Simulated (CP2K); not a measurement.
# C2HF2Ge (SMILES C#[C][Ge]([F])[F]): AM1

Aim: the vertical doublet–quartet gap of C2HF2Ge at AM1, from 2 runs. 

The calculation is run with CP2K 2026.2.

3 further runs of the same task are left out: 2 that didn't finish, 1 set aside as unsound or not needed. Runs told in other sessions of the task aren't counted.

## (1) The structure to begin with

C2HF2Ge has 6 atoms, charge 0, and is taken as a doublet. As SMILES, `C#[C][Ge]([F])[F]`. The shape is that of a PBE0-D4/def2-TZVP optimisation.

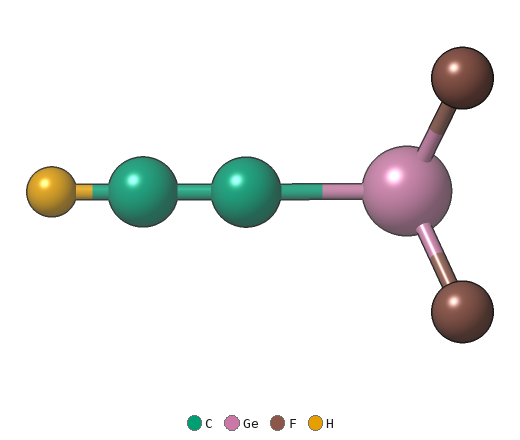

The structure, seen from a chosen angle (carbon teal, germanium pink, fluorine brown, hydrogen amber).

## (2) A single-point energy at AM1

molecule.inp

```
&FORCE_EVAL
 METHOD Quickstep
 &DFT
  MULTIPLICITY 2
  UNRESTRICTED_KOHN_SHAM T
  &QS
   METHOD AM1
   EPS_DEFAULT 1.0E-10
   &SE
    &COULOMB
     CUTOFF [angstrom] 50
     RC_RANGE [angstrom] 0
    &END COULOMB
    &EXCHANGE
     CUTOFF [angstrom] 50
     RC_RANGE [angstrom] 0
    &END EXCHANGE
   &END SE
  &END QS
  &POISSON
   PERIODIC NONE
   POISSON_SOLVER ANALYTIC
  &END POISSON
  &SCF
   SCF_GUESS ATOMIC
   EPS_SCF 1.0E-07
   MAX_SCF 50
   &OT
    MINIMIZER DIIS
    PRECONDITIONER FULL_ALL
   &END OT
   &OUTER_SCF
    EPS_SCF 1.0E-07
    MAX_SCF 10
   &END OUTER_SCF
  &END SCF
  &PRINT
   &MOMENTS
    PERIODIC F
    REFERENCE COM
    MAX_MOMENT 1
   &END MOMENTS
   &MO_CUBES
    NLUMO 5
    NHOMO -1
    WRITE_CUBE F
   &END MO_CUBES
   &HIRSHFELD OFF
   &END HIRSHFELD
  &END PRINT
 &END DFT
 &SUBSYS
  &CELL
   ABC 11.4 12.6 14.8
   PERIODIC NONE
  &END CELL
  &COORD
   UNIT bohr
   C     -0.3592369     0.9796340     3.1991174
   C     -0.2483100     0.3858821     1.0021218
   Ge    -0.5472647    -0.2639947    -2.5002966
   F     -0.5226982    -3.4971272    -2.9576104
   F      2.1597680     0.8014328    -3.9839206
   H     -0.4028896     1.4734195     5.1532831
  &END COORD
  &TOPOLOGY
   &CENTER_COORDINATES
   &END CENTER_COORDINATES
  &END TOPOLOGY
 &END SUBSYS
&END FORCE_EVAL

&GLOBAL
 PROJECT molecule
 RUN_TYPE ENERGY
 PRINT_LEVEL MEDIUM
&END GLOBAL
```

Command:

```bash
$ OMP_NUM_THREADS=1 cp2k.psmp -i molecule.inp -o molecule.out
```

Output:

```text
CP2K| version string:                                       CP2K version 2026.2
[...]
 GLOBAL| Method name                                                        CP2K
[...]
 GLOBAL| Run type                                                         ENERGY
[...]
                             - Atoms:                                          6
[...]
                             - Spherical basis functions:                     21
[...]
 Number of electrons:                                                         14
[...]
     1 OT DIIS     0.15E+00    0.0     0.19811692       -43.7511817680 -4.38E+01
[...]
    11 OT DIIS     0.15E+00    0.0     0.00000004       -48.5889532346 -7.63E-12
  *** SCF run converged in    11 steps ***
  Core-core repulsion energy [eV]:                           1536.86473496237272
  Core Hamiltonian energy [eV]:                             -2225.59772866115827
  Two-electron integral energy [eV]:                        -1266.87932791265553
  Electronic energy [eV]:                                   -2859.03739261748615
  Total energy [eV]:                                        -1322.17265765511320
  Atomic reference energy [eV]:                              1318.91738350303945
  Heat of formation [kcal/mol]:                               -75.06841123749884
[...]
 SE_DIPOLE| Moment [Debye]          2.29320379      -1.65203413      -0.92855043
 SE_DIPOLE| Derivative [a.u.]       0.00000000       0.00000000       0.00000000
 *** WARNING in qs_scf_post_se.F:140 :: Printing of MO cube files not ***
 *** implemented for Semi-Empirical method.                           ***
 ENERGY| Total FORCE_EVAL ( QS ) energy [hartree]            -48.588953234605512
[...]
```

Run time: 0.88 s. Hardware: 1 thread of Arm Neoverse V2, shared host.

## (3) The quartet at the same level

job.inp

```
&GLOBAL
 PROJECT_NAME job
 RUN_TYPE ENERGY
 PRINT_LEVEL MEDIUM
&END GLOBAL

&FORCE_EVAL
 METHOD QUICKSTEP
 &DFT
  MULTIPLICITY 4
  LSD T
  &QS
   METHOD AM1
   EPS_DEFAULT 1.0E-10
   &SE
    &COULOMB
     CUTOFF [angstrom] 50
     RC_RANGE [angstrom] 0
    &END COULOMB
    &EXCHANGE
     CUTOFF [angstrom] 50
     RC_RANGE [angstrom] 0
    &END EXCHANGE
   &END SE
  &END QS
  &POISSON
   PERIODIC NONE
   POISSON_SOLVER ANALYTIC
  &END POISSON
  &SCF
   SCF_GUESS ATOMIC
   EPS_SCF 1.0E-07
   MAX_SCF 50
   &OT
    MINIMIZER DIIS
    PRECONDITIONER FULL_ALL
   &END OT
   &OUTER_SCF
    EPS_SCF 1.0E-07
    MAX_SCF 10
   &END OUTER_SCF
  &END SCF
  &PRINT
   &MOMENTS
    PERIODIC F
    REFERENCE COM
    MAX_MOMENT 1
   &END MOMENTS
   &MO_CUBES
    NLUMO 5
    NHOMO -1
    WRITE_CUBE F
   &END MO_CUBES
   &HIRSHFELD OFF
   &END HIRSHFELD
  &END PRINT
 &END DFT
 &SUBSYS
  &CELL
   ABC 11.4 12.6 14.8
   PERIODIC NONE
  &END CELL
  &COORD
   UNIT bohr
   C     -0.3592369     0.9796340     3.1991174
   C     -0.2483100     0.3858821     1.0021218
   Ge    -0.5472647    -0.2639947    -2.5002966
   F     -0.5226982    -3.4971272    -2.9576104
   F      2.1597680     0.8014328    -3.9839206
   H     -0.4028896     1.4734195     5.1532831
  &END COORD
  &TOPOLOGY
   &CENTER_COORDINATES
   &END CENTER_COORDINATES
  &END TOPOLOGY
 &END SUBSYS
&END FORCE_EVAL
```

Command:

```bash
$ OMP_NUM_THREADS=1 cp2k.psmp job.inp > job.out
```

Output:

```text
CP2K| version string:                                       CP2K version 2026.2
[...]
 GLOBAL| Method name                                                        CP2K
[...]
 GLOBAL| Run type                                                         ENERGY
[...]
                             - Atoms:                                          6
[...]
                             - Spherical basis functions:                     21
[...]
 Number of electrons:                                                         15
[...]
     1 OT DIIS     0.15E+00    0.0     0.20590366       -43.6945542217 -4.37E+01
[...]
     2 OT DIIS     0.15E+00    0.0     0.00000010       -48.4465217604 -9.88E-13
  *** SCF run converged in     2 steps ***
  Core-core repulsion energy [eV]:                           1536.86473496237272
  Core Hamiltonian energy [eV]:                             -2220.99565786286121
  Two-electron integral energy [eV]:                        -1268.33195447411276
  Electronic energy [eV]:                                   -2855.16163509991793
  Total energy [eV]:                                        -1318.29690013754475
  Atomic reference energy [eV]:                              1318.91738350303945
  Heat of formation [kcal/mol]:                                14.30868746255967
[...]
 SE_DIPOLE| Moment [Debye]          2.25685021      -1.59155860      -0.77030610
 SE_DIPOLE| Derivative [a.u.]       0.00000000       0.00000000       0.00000000
 *** WARNING in qs_scf_post_se.F:140 :: Printing of MO cube files not ***
 *** implemented for Semi-Empirical method.                           ***
 ENERGY| Total FORCE_EVAL ( QS ) energy [hartree]            -48.446521760410768
[...]
```

It took 1.4 s on 1 thread of Arm Neoverse V2, shared host.

## (4) Summary of results

Level: AM1.

| quantity | value |
| --- | --- |
| doublet: total energy | -48.58895 Eh |
| doublet: dipole moment | 2.97 D |
| doublet: heat of formation | -75.1 kcal/mol |
| quartet: total energy | -48.44652 Eh |
| quartet: dipole moment | 2.87 D |
| quartet: heat of formation | 14.3 kcal/mol |
| vertical energy of the quartet above the doublet | 3.876 eV |

At this shape the quartet lies 3.88 eV (374 kJ/mol) above the doublet.
